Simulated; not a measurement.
```xyz
5
charge -1, multiplicity 1
O    -0.1455   -1.0479   -0.2635
B     0.3492    0.2217    0.2070
O    -0.2930    1.3344    0.1160
H    -1.0111   -0.8273   -0.6269
H     1.4766    0.0560    0.7032
```

Work out the structure from the coordinates.

It has 5 atoms: 1 boron, 2 hydrogen and 2 oxygen (BH₂O₂⁻). This geometry has Cs symmetry. All atoms lie on one plane. Coordination: 1 O bent; 1 B trigonal planar.

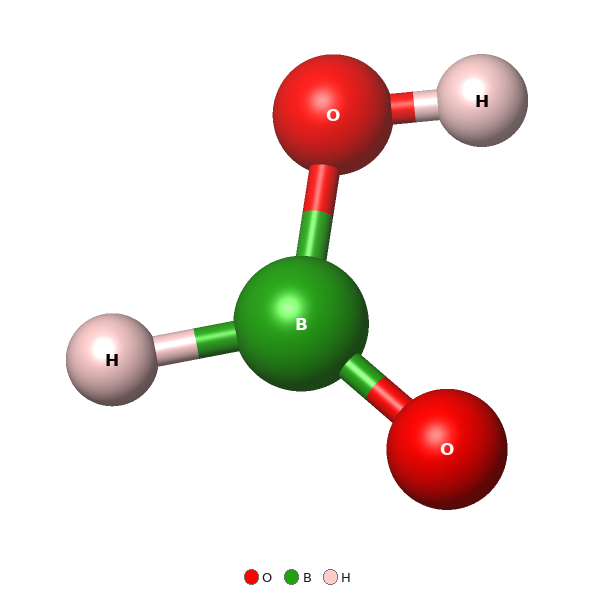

(Drawn from a calculation with the program.)

Run time: the wB97M-V/def2-TZVPPD run behind this (5 atoms in its input) took 2.7 s of wall time on 2 threads of AMD EPYC 7B13. The host was shared with other jobs. The program was a development build.
